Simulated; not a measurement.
## Single-point calculation, with input and output: Mg2O3

System: Mg2O3 (10 atoms in the cell).
Method: DFT PBEsol, scalar-relativistic, plane waves, PAW, no spin polarisation.

The structure was built on a prototype by a generator; it need not be a known phase. Figures and captions count atoms from 1; the log counts them from 0 in places.

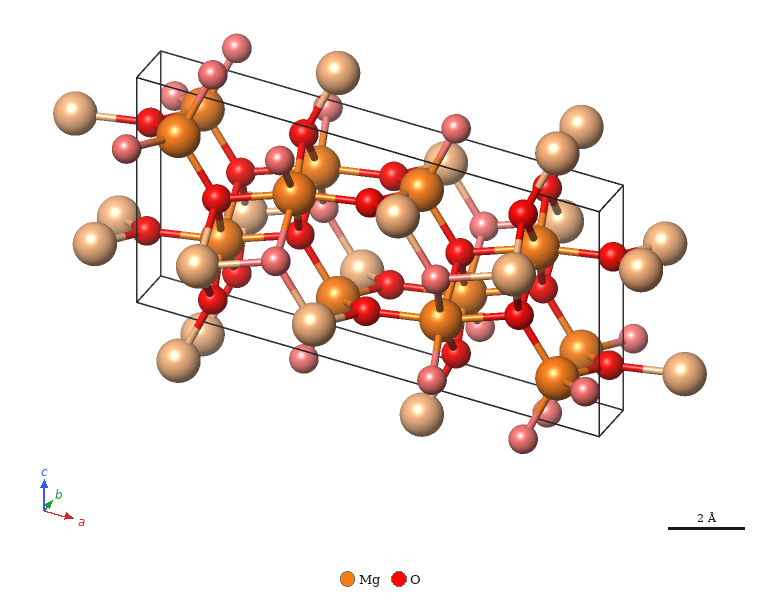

The structure as given in the input (ball-and-stick view of the cell 2 times as large as that of the calculation, set on its symmetry axes, seen slightly off an axis; neighbours outside the cell are drawn fainter). An atom can appear more than once, as a periodic image. Near neighbours in the periodic cell (some may lie outside the picture): Mg has 4 O at 1.93 to 1.96 Å; Mg has 6 O at 2.04 to 2.18 Å; O has 3 Mg at 1.93 to 2.04 Å; O has 4 Mg at 1.96 to 2.18 Å.

**Key numbers**

- outcome: converged
- space group (tolerance 0.01 Å): C2/m (12)
- electrons treated: 76
- free energy: −11013.2013 eV
- Fermi energy: 3.196 eV
- gap on the k-point mesh: none (metallic)
- pressure: −1.78 GPa
- largest force (length of the vector): 0.600 eV/Å
- hardware: 4 threads of Intel Xeon @ 2.50GHz (Skylake/Cascade Lake), 64 GiB of memory available, shared host
- wall time: 3.9 s (CPU time 14 s)
- peak memory: 0.58 GiB

**Input**
```yaml
crystal:
  lattice:
    - [6.43229231, -1.5994363, 0.0]
    - [6.43229231, 1.5994363, 0.0]
    - [-1.45981427, 0.0, 5.92989388]
  atoms:
    - { symbol: Mg, position: [0.0905, 0.0905, 0.7946] }
    - { symbol: Mg, position: [0.9095, 0.9095, 0.2054] }
    - { symbol: Mg, position: [0.65866, 0.65866, 0.31402] }
    - { symbol: Mg, position: [0.34134, 0.34134, 0.68598] }
    - { symbol: O, position: [0.1645, 0.1645, 0.1098] }
    - { symbol: O, position: [0.8355, 0.8355, 0.8902] }
    - { symbol: O, position: [0.1733, 0.1733, 0.5632] }
    - { symbol: O, position: [0.8267, 0.8267, 0.4368] }
    - { symbol: O, position: [0.4959, 0.4959, 0.2566] }
    - { symbol: O, position: [0.5041, 0.5041, 0.7434] }
basis:
  ecutwfc: 420
kpoints:
  mp_grid: { grid: [6, 6, 4] }
hamiltonian:
  xc: pbesol
scf:
  occupations: { method: gaussian, width: 0.1 }
output:
  forces: true
  stress: true
  eigenvalues: true
```

Command:
```bash
dft run input.yaml --threads 4 --pin off --max-ram 10240MiB --backend cpu --events-out ev --progress --plain --runs-dir out
```

**Output**
```
basis.fft_grid_basis auto: the FFT boxes are laid along the combinations [[1, -1, 0], [0, 1, 0], [0, 0, 1]] of the cell's own vectors, 3.199, 6.628 and 6.107 Å long. The dense box has 24×45×45 points. Along the cell's own vectors, as sized, it would have 45×45×45, 1.88 times as many. Of the 4 symmetry operations that the crystal satisfies within crystal.symmetry.tolerance (time reversal apart; of a slab, those that keep its plane) the dense box along the cell's own vectors carries 4, and the one as laid loses 2 of those. basis.fft_grid_basis: typed keeps the cell's own vectors: state it where this run's energies or levels are differenced outside the engine with another run's, or held beside a run that keeps those vectors.
Engine: dft, x86_64-unknown-linux-gnu
Pseudopotentials: kind: paw
Pseudopotential: Mg, paw, valence charge 10, recommended cutoff 420 eV (normal), Mg.paw
Pseudopotential: O, paw, valence charge 6, recommended cutoff 420 eV (normal), O.paw
Functional definition: PBEsol
  exchange = pbesol_x
  correlation = pbesol_c
Crystal: 10 atoms, lattice volume = 122.014 Å³
Basis set: ecut = 420 eV, 2393 PW (Γ), FFT grids on a1−a2, a2, a3, exchange–correlation on 48×90×90 points (8 copies of the dense FFT grid, shifted against one another)
Bands: 48, of which v1, the nominal top of the filled ones, is band 38 counted from 1 (37 counted from 0)
Symmetry: 4 space group operations
Space group: C2/m (ITA 12), of the structure as read, at distance tolerance 5.0e-5 Å
k-points: 47 of 144
Non-local potential: Mg, projectors of the file, l = 0: 3, l = 1: 2, l = 2: 1
Non-local potential: O, projectors of the file, l = 0: 2, l = 1: 2, l = 2: 1
PAW form: soft (Blöchl's): semilocal exchange-correlation on the pseudo side does not see the compensation charge
PAW frozen core: Mg, regenerated for the run's functional, and the local potential with it (the file was generated under x = pbe(κ = 0.804, μ = 0.2195149727645171), c = pbe(β = 0.06672455060314922))
PAW frozen core: O, regenerated for the run's functional, and the local potential with it (the file was generated under x = pbe(κ = 0.804, μ = 0.2195149727645171), c = pbe(β = 0.06672455060314922))
PAW one-centre angular grid: Mg, 110 points (default); XC on 64 Gauss nodes
PAW one-centre angular grid: O, 110 points (default); XC on 64 Gauss nodes
Initial density: superposition of atomic densities (neutral atoms: chi_scale 0, normalization atom), corrected by the library's trained network
Initial wavefunctions: pseudopotential atomic-orbital guess
Functional: x = pbesol(κ = 0.804, μ = 0.12345679012345678), c = pbesol(β = 0.046)
SCF iter   1: F=—  HF=-11013.271216 eV  |F-HF|=—  |Δ(HF+E_count)|=         —  Δρ=1.93e-2  dr2=4.37e-1  ethr=1.77e-3  ⟨swp⟩=6.0  Hψ=9435  notcnv=0  defer=42
preconditioner: auto → LDOS  [metal: Δε(μ)=0.007 eV  Ē_g=13.468 eV  σ=0.100 eV  W_gap=0.04  n_scr=34 (ndim 8)  ℏωp=22.3 eV  f_vac=0.036  D(μ)=16.68/eV (n_scr^D=262)  β→1.0]
SCF iter   2: F=—  HF=-11013.205721 eV  |F-HF|=—  |Δ(HF+E_count)|=   6.55e-2  Δρ=9.49e-3  dr2=7.62e-2  ethr=5.75e-4  ⟨swp⟩=2.8  Hψ=3823  notcnv=0  defer=140
SCF iter   3: F=—  HF=-11013.204212 eV  |F-HF|=—  |Δ(HF+E_count)|=   1.51e-3  Δρ=5.91e-3  dr2=3.16e-2  ethr=1.00e-4  ⟨swp⟩=2.1  Hψ=3162  notcnv=0  defer=140
SCF iter   4: F=—  HF=-11013.201216 eV  |F-HF|=—  |Δ(HF+E_count)|=   3.00e-3  Δρ=1.54e-3  dr2=1.78e-3  ethr=4.16e-5  ⟨swp⟩=2.0  Hψ=3103  notcnv=0  defer=140
SCF iter   5: F=—  HF=-11013.201276 eV  |F-HF|=—  |Δ(HF+E_count)|=   5.96e-5  Δρ=5.51e-4  dr2=1.88e-4  ethr=2.35e-6  ⟨swp⟩=2.0  Hψ=2784  notcnv=0  defer=140
SCF iter   6: F=—  HF=-11013.201284 eV  |F-HF|=—  |Δ(HF+E_count)|=   8.46e-6  Δρ=1.71e-4  dr2=3.29e-5  ethr=2.47e-7  ⟨swp⟩=1.9  Hψ=3067  notcnv=0  defer=140
SCF iter   7: F=—  HF=-11013.201348 eV  |F-HF|=—  |Δ(HF+E_count)|=   6.34e-5  Δρ=6.05e-5  dr2=2.15e-6  ethr=4.32e-8  ⟨swp⟩=1.0  Hψ=2124  notcnv=0  defer=140
SCF iter   8: F=—  HF=-11013.201348 eV  |F-HF|=—  |Δ(HF+E_count)|=   4.50e-7  Δρ=2.81e-5  dr2=1.30e-6  ethr=2.82e-9  ⟨swp⟩=2.1  Hψ=2756  notcnv=0  defer=140
SCF iter   9: F=—  HF=-11013.201348 eV  |F-HF|=—  |Δ(HF+E_count)|=   7.37e-9  Δρ=1.06e-5  dr2=1.43e-7  ethr=1.71e-9  ⟨swp⟩=1.0  Hψ=2116  notcnv=0  defer=140
SCF iter  10: F=-11013.201348 eV  HF=-11013.201348 eV  |F-HF|=2.11e-8  |Δ(HF+E_count)|=   2.41e-9  Δρ=4.00e-6  dr2=2.78e-8  ethr=1.32e-10  ⟨swp⟩=9.9  Hψ=7939  notcnv=0
SCF 1 converged in 10 iterations: F = -11013.201348 eV  dr2 = 2.78e-8
  greatest PAW one-centre occupation: 1.000 electrons in one spin orbital (limit 2), on the Mg atom at site 1 (counted from 0), in its partial waves of l = 0
```

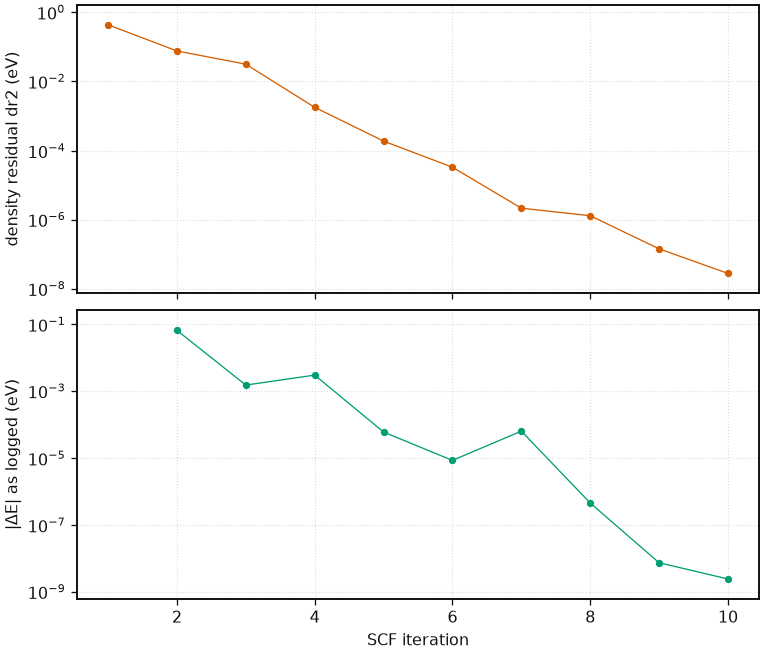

Convergence of the self-consistent field: density residual dr2 and size of the energy change against the SCF iteration. The residual falls at every step.

```
SCF converged after 10 iterations
Free energy (F): -11013.201348 eV
Harris-Foulkes:  -11013.201348 eV  (|F-HF|=2.11e-8)
Internal energy: -11013.115481 eV  (E = F + TS)
E sigma→0 (E₀):  -11013.158415 eV
Entropy (-TS):   -0.085867 eV (-8.587 meV/atom)
Fermi energy:    3.195735 eV
--- Per-component energies (eV) ---
  E_band       = -1465.397706
  E_kinetic    = 1343.730471
  E_local      = -8418.791211  (includes V_loc(G=0)·N_el)
  E_nonlocal   = 675.460118
  E_hartree    = 2975.498030
  E_xc         = -548.593159
  E_vxc        = -705.255286  (∫ρ·V_xc dr)
  E_paw        = -2033.165123  (= ΣΔE_a)
  E_vpaw       = -311.551681  (= ΣTr[D̂ρ^β])
  E_aug_tail   = 0.014203  (compensation charges beyond the density's cutoff)
  E_ewald      = -5007.715986
  E_core_change = 0.447177  (= ΣΔE_core)
  E_smearing   = -0.085867  (= −TS)
  E_closure    = 0.000000  (closes the sum)
  Σ components = -11013.201348   (vs F -11013.201348, Δ=0.00e0)
--- Forces (eV/Å), atoms counted from 1 ---
  atom   1  Mg     0.24889463     0.00000000    -0.25804799
  atom   2  Mg    -0.24889463    -0.00000000     0.25804799
  atom   3  Mg     0.12482544     0.00000000     0.41678848
  atom   4  Mg    -0.12482544    -0.00000000    -0.41678848
  atom   5  O     -0.03137588    -0.00000000     0.31846030
  atom   6  O      0.03137588     0.00000000    -0.31846030
  atom   7  O      0.25757013     0.00000000    -0.13444238
  atom   8  O     -0.25757013    -0.00000000     0.13444238
  atom   9  O      0.57811871     0.00000000     0.16105105
  atom  10  O     -0.57811871    -0.00000000    -0.16105105
  max |Σ_I F_I| component: 1.11e-16 eV/Å
--- Stress (GPa, compression-positive) ---
       -3.464696      -0.000000      -0.336939
       -0.000000      -0.151568       0.000000
       -0.336937       0.000000      -1.733889
  P = ⅓ Tr σ = -1.7834 GPa (-17.834 kbar)
--- Band table (eV; the first three rows and the last of 47) ---
  k-point 0: bands = ["-67.9167", "-67.9167", "-67.8893", "-67.8884", "-34.8861", "-34.8852", "-34.8715", "-34.8682", "-34.8662", "-34.8660", "-34.8557", "-34.8522", "-34.8392", "-34.8335", "-34.8234", "-34.8205", "-13.1450", "-12.3322", "-12.3294", "-12.2140", "-12.0426", "-12.0327", "0.0193", "0.4361", "0.8385", "0.8451", "1.1280", "2.2556", "2.3271", "2.4279", "2.6344", "2.6517", "2.7051", "2.8741", "2.9775", "2.9981", "3.2960", "3.3964", "3.4173", "3.5376", "8.7315", "12.1298", "12.1956", "13.1542", "13.2991", "13.9520", "15.3706", "15.4969"]
  k-point 1: bands = ["-67.9167", "-67.9167", "-67.8893", "-67.8884", "-34.8863", "-34.8854", "-34.8692", "-34.8670", "-34.8662", "-34.8660", "-34.8573", "-34.8538", "-34.8393", "-34.8334", "-34.8233", "-34.8205", "-13.0667", "-12.5083", "-12.3375", "-12.1356", "-12.0699", "-11.9887", "0.1625", "0.4872", "0.8153", "1.0566", "1.2464", "2.2326", "2.2824", "2.4278", "2.4531", "2.5901", "2.6462", "2.8716", "2.9066", "3.0917", "3.1064", "3.2853", "3.3829", "3.4127", "9.2608", "11.6340", "12.4959", "12.8888", "13.1968", "14.5820", "14.8835", "15.7253"]
  k-point 2: bands = ["-67.9167", "-67.9167", "-67.8893", "-67.8884", "-34.8863", "-34.8857", "-34.8661", "-34.8661", "-34.8656", "-34.8652", "-34.8605", "-34.8555", "-34.8395", "-34.8333", "-34.8233", "-34.8206", "-12.9292", "-12.6997", "-12.3548", "-12.0819", "-12.0538", "-11.9980", "0.3883", "0.5087", "0.8100", "1.0627", "1.8620", "1.9421", "2.2716", "2.3407", "2.3795", "2.4107", "2.6090", "2.6386", "2.7889", "2.9982", "3.1688", "3.2743", "3.3545", "3.3639", "10.2524", "10.6262", "12.7008", "12.9806", "13.2820", "14.0590", "15.4938", "15.9024"]
  k-point 46: bands = ["-67.9167", "-67.9167", "-67.8893", "-67.8884", "-34.8849", "-34.8848", "-34.8661", "-34.8661", "-34.8660", "-34.8653", "-34.8604", "-34.8562", "-34.8401", "-34.8340", "-34.8234", "-34.8205", "-12.8405", "-12.6177", "-12.4943", "-12.3402", "-11.9357", "-11.8956", "0.6612", "0.6679", "0.9040", "1.3122", "1.4449", "1.5493", "1.9005", "2.1423", "2.2564", "2.3646", "2.7480", "2.8266", "2.9405", "3.0769", "3.1068", "3.2963", "3.3904", "3.5788", "10.7021", "11.1854", "11.7995", "11.9535", "13.6307", "14.0978", "15.3138", "16.3197"]
```

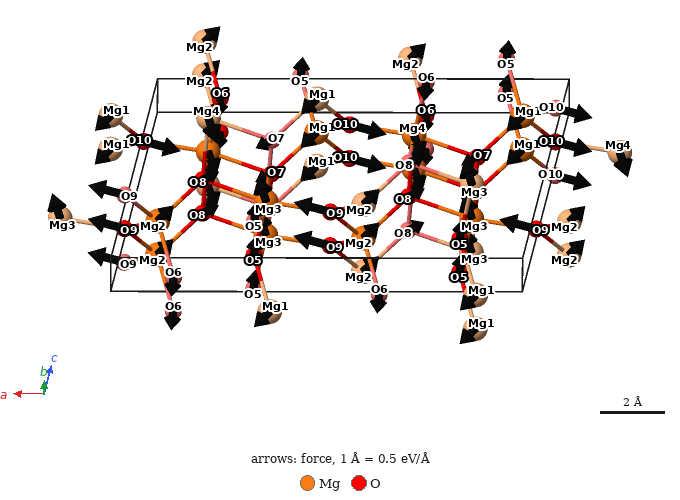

Forces on the atoms as black arrows (ball-and-stick view of the cell 2 times as large as that of the calculation, set on its symmetry axes, seen at an oblique angle; neighbours outside the cell are drawn fainter; atoms are numbered from 1 in the order of the input). The largest act on O9, O10 (0.60 eV/Å); Mg3, Mg4 (0.44 eV/Å); Mg1, Mg2 (0.36 eV/Å); O5, O6 (0.32 eV/Å), among others. The geometry is not a stationary point of this energy.
